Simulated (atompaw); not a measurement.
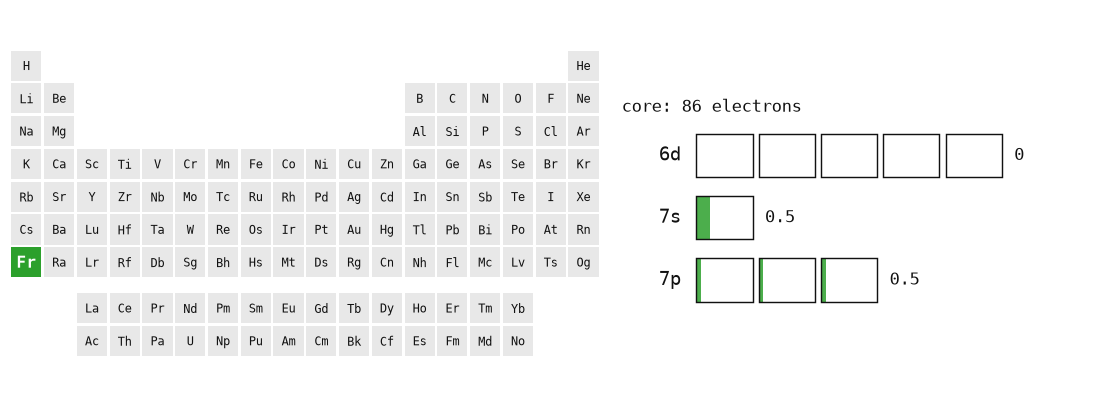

**Figure 1.** Left, the place of francium in the periodic table; right, the valence shells of the reference configuration: a box for each of the 2l + 1 orbitals, shaded by the share of the shell that is filled, with the electron count at the right.

## Run report: Fr, pseudopotential generation

- system: francium (Fr, Z = 87), core [Rn], reference valence 6d0 7s0.5 7p0.5, valence charge 1.
- method: PAW (atompaw) potential, LDA (PW92), scalar-relativistic, made with atompaw 4.2.0.5

## The input
```
Fr 87
LDA-PW scalarrelativistic loggrid 2001 logderivrange -2 5 176
7 7 6 4 0 0
7 0 0.5
7 1 0.5
6 2 0
0 0 0
c
c
c
c
c
c
v
c
c
c
c
c
v
c
c
c
v
c
3
3.00 2.45 2.10 2.05
y
0.3
n
y
4.55
n
y
0.4
n
y
0.25
y
1.8
n
custom rrkj vanderbiltortho besselshape
4 0 ultrasoft
3.00
3.00
3.00
3.00
3.00
3.00
3.00
3.00
```

The lines that ask for output files, and the closing END, are left off the end of the input.

Hardware: 1 CPU thread, shared host.

Run as:
```bash
atompaw < Fr.input > Fr.log
```

## Log
```
 Completed calculations for Fr (AE)

 Exchange-correlation type: LDA, Perdew-Wang correlation

 Radial integration grid is logarithmic
 r0 =   7.9439872E-05 h =   6.9112689E-03   n =      2001 rmax =   8.0000000E+01

 Scalar relativistic calculation

 AEatom converged in  37 iterations
   nz     =  87.00
   delta  =       5.239191046412E-16

 All Electron Orbital energies:
  n  l      occupancy      energy
  1  0      2.0000000E+00 -7.4486415E+03
  2  0      2.0000000E+00 -1.3627732E+03
  3  0      2.0000000E+00 -3.3617170E+02
  4  0      2.0000000E+00 -8.1313067E+01
  5  0      2.0000000E+00 -1.6368303E+01
  6  0      2.0000000E+00 -2.1659431E+00
  7  0      5.0000000E-01 -2.0216428E-01
  2  1      6.0000000E+00 -1.1519067E+03
  3  1      6.0000000E+00 -2.7677857E+02
  4  1      6.0000000E+00 -6.1878215E+01
  5  1      6.0000000E+00 -1.0608859E+01
  6  1      6.0000000E+00 -9.6175401E-01
  7  1      5.0000000E-01 -7.5526706E-02
  3  2      1.0000000E+01 -2.2083948E+02
  4  2      1.0000000E+01 -4.0859825E+01
  5  2      1.0000000E+01 -4.2979027E+00
  6  2      0.0000000E+00 -5.5181899E-02
  4  3      1.4000000E+01 -1.8026907E+01

 Total energy
   Total                    :   -48492.13027332264028

 ---
 Completed calculations for Fr (SC)

 Exchange-correlation type: LDA, Perdew-Wang correlation

 Radial integration grid is logarithmic
 r0 =   7.9439872E-05 h =   6.9112689E-03   n =      2001 rmax =   8.0000000E+01

 Scalar relativistic calculation

 SCatom converged in   1 iterations
   nz     =  87.00
   delta  =       4.632856513994E-17

 Valence Electron Orbital energies:
  n  l      occupancy      energy
   7  0      5.0000000E-01 -2.0216428E-01
   7  1      5.0000000E-01 -7.5526706E-02
   6  2      0.0000000E+00 -5.5181899E-02

 Total energy
   Total                    :   -48492.13027332293859
   Valence                  :     -830.85592595974651

 PAW parameters:
       lmax =            3
         rc =    3.0016088881595420
        irc =         1526
   rc_shape =    2.4564464420269938
    rc_vloc =    2.1099463986248193
    rc_core =    2.0524134897988366
   Vloc: Non norm-conserving form with l= 4;e=   0.0000E+00
   Projector type: RRKJ pseudization + Vanderbilt ortho.
   Bessel compensation charge shape zeroed at   2.4564E+00

 Number of basis functions     8
 No.   n  nodes  l      Energy         Cp coeff         Occ
  1    7    6    0   -0.2021643E+00  0.1693646E+03  0.5000000E+00
  2  999    7    0    0.3000000E+00  0.2490854E+02  0.0000000E+00
  3    7    5    1   -0.7552671E-01  0.2139912E+02  0.5000000E+00
  4  999    6    1    0.4550000E+01  0.1175444E+00  0.0000000E+00
  5    6    3    2   -0.5518190E-01  0.1942224E+04  0.0000000E+00
  6  999    4    2    0.4000000E+00  0.1288214E+03  0.0000000E+00
  7  999    1    3    0.2500000E+00  0.7014353E+00  0.0000000E+00
  8  999    2    3    0.1800000E+01 -0.5402874E+01  0.0000000E+00

 Eigenvalues of overlap operator (in the basis of projectors):
    1        1.32417986E-02
    2        2.07404941E-01
    3        5.83990548E-01
    4        1.25619474E+00
    5        1.87521997E+01
    6        2.69664406E+02
    7        1.34248676E+03
    8        1.99793284E+04

 Orbital leakage outside PAW augmentation regions
   orb  is_core?  %out_of_sphere
   1 0    T           0.00
   2 0    T           0.00
   3 0    T          -0.00
   4 0    T           0.00
   5 0    T           0.00
   6 0    T           3.17
   7 0    F          92.50
   2 1    T           0.00
   3 1    T           0.00
   4 1    T          -0.00
   5 1    T           0.00
   6 1    T          16.06
   7 1    F          97.64
   3 2    T           0.00
   4 2    T           0.00
   5 2    T           0.03
   6 2    F          87.33
   4 3    T           0.00

 Summary of PAW energies
   Total valence energy     :   -830.85592584147173
   Smooth energy            :      7.27934002109514
   One center               :   -838.13526586256683
   Smooth kinetic           :      0.52029323243063
   Vloc energy              :     -0.17214238654157
   Smooth exch-corr         :    -11.42395812415400
   One-center xc            :   -819.42316810569537
```

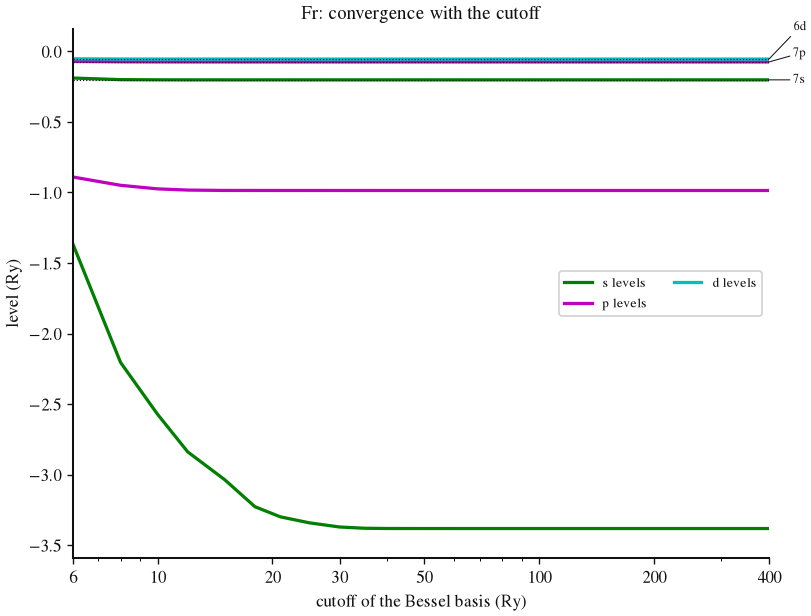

**Figure 2.** The pseudo-atom Hamiltonian at the reference potential is diagonalised in spherical Bessel functions (20 bohr box) up to the cutoff. Curves: the lowest levels of each channel that holds a bound state. Dotted lines: the all-electron valence levels.

- Ghost states: below the valence levels: s at -46.0 eV, p at -13.4 eV. A ghost is a state of the pseudo-atom that lies below a valence level of its channel, or is bound in a channel without one, and matches no all-electron valence level; bound levels above the valence ones can be real empty states. The p ghost lies close to the 6p core level of the all-electron atom (-0.96 Ry), so the potential binds a state that should have stayed in the core. In Ry: s -3.38, p -0.99.
- All-electron valence levels: 7s: -0.20 Ry; 7p: -0.08 Ry; 6d: -0.06 Ry.
- Onset of the ghost: the lowest s curve lies clearly below the lowest valence level of its channel already at the lowest cutoff, 6 Ry, and ends at -3.38 Ry.

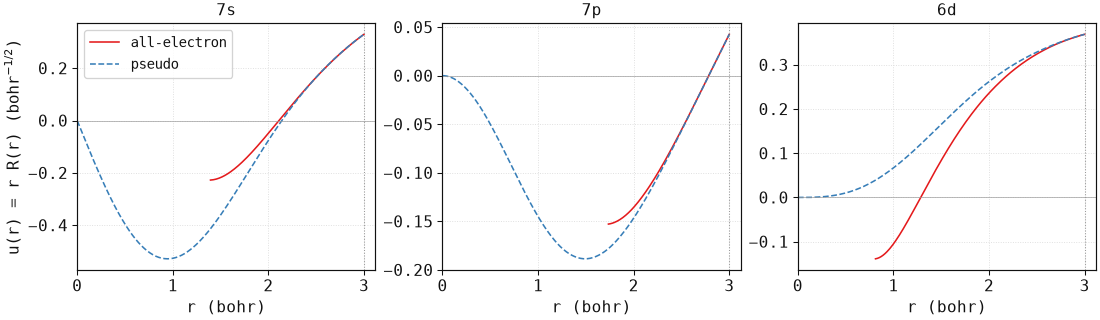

**Figure 3.** All-electron valence functions (solid) with their pseudo partners (dashed). Dotted lines mark the matching radii. The innermost oscillations of some all-electron curves aren't drawn. Pseudo-waves: 7s has a node at about 2.1 bohr; 7p has a node at about 2.8 bohr; 6d has no node. The node in 7s and 7p is a flaw: the lowest valence state of a channel should be nodeless.

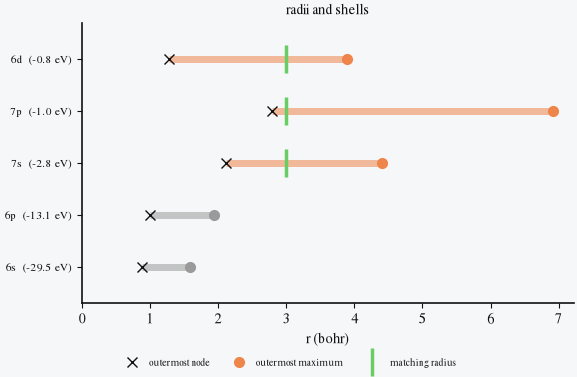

**Figure 4.** Outer shells of the all-electron reference atom: each bar runs from the outermost node (or the nucleus) to the outermost maximum of u(r); the tick is the radius chosen for the pseudo-wave. Shells without a tick have no pseudo-wave of their own. Levels, nodes and maxima are from ld1.x, scalar-relativistic.

- Radii against the shells: 7s: 3.00 bohr, between node and maximum; 7p: 3.00 bohr, between node and maximum; 6d: 3.00 bohr, between node and maximum.

## Results in brief

- outcome: generated, with a ghost state
- cutoffs needed: 6 Ry or less and 10 Ry (the cutoffs, on a coarse ladder, from which the occupation-weighted sum of valence levels, in a spherical-Bessel basis at the reference potential, stays within 10 and 1 mRy of its value at 400 Ry); ghost states and empty shells don't enter this sum
- ghost test: ghost states below the valence levels: s at -46.0 eV, p at -13.4 eV (spherical-Bessel basis up to 400 Ry, 20 bohr box)
- lowest eigenvalue of the overlap operator S in a Bessel basis (separate test): 0.024 (s channel)
- overlap eigenvalues printed by atompaw (projector basis): 0.0132, 0.207, 0.584, 1.26, 18.8, 270, 1.34e+03, 2e+04
- share of each valence orbital outside the PAW sphere: 7s 92 %, 7p 98 %, 6d 87 %
- range over which the phases arctan(r u′/u) at the test radius agree within 0.05 rad (a looser test near the poles than one of phase shifts): s: between about -1.6 and 0.8 Ry; d: up to about 3.2 Ry; f: up to about 2.4 Ry; p: not judged, the stored energies step over a narrow level
- valence energy, all-electron and PAW: −830.8559 and −830.8559 Ry
- wall time: 21 s

## Remarks

The potential has a bound ghost state, so it can't be used as it stands. The scattering phases part by more than π/2 and stay apart in s from about 1.1 Ry: a level there is either far displaced or one that only the pseudo-atom has. The overlap operator is close to singular, which makes the set fragile in plane-wave runs.
